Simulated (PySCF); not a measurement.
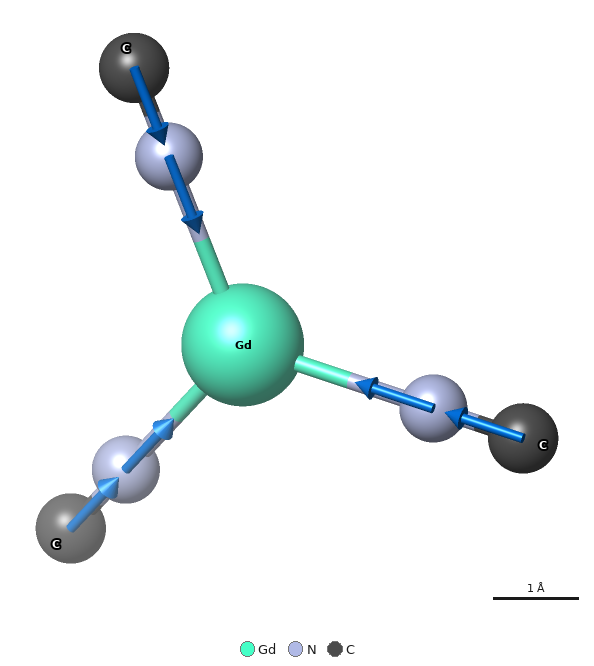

This is a relaxation of GdC₃N₃ (charge −1). The starting structure is drawn; blue arrows show the displacements, 20 times their true length. The two geometries are superimposed by the best rigid fit.

A ball-and-stick model, seen at a tilt.

The calculation used PySCF, RKS PBE0, Gd lcecp-0-SVP with ECP54, N def2-SVP, C def2-SVP; non-relativistic Hamiltonian with scalar-relativistic core potentials; density fitting. (symmetry kept (D3h))

What did the optimiser do to the structure, and how much energy did it gain?

Answer. The energy falls by 0.031 eV in 4 geometry steps. Largest force component: 0.35 eV/Å at the start, 0.0053 eV/Å at the end. The largest moves after the best rigid fit, 0.052 Å, are those of N and C atoms. Largest moves by element: C 0.052 Å, N 0.052 Å. Gd stays in place. Near-neighbour distances that change, for instance: Gd–N 2.504 → 2.452 Å.

Limits of the set-up: the basis has no diffuse functions, which an anion needs.

The PySCF run behind this (7 atoms in its input) took 25 s on 2 threads of Arm Neoverse V1. The host was shared with other jobs, which can slow a run.
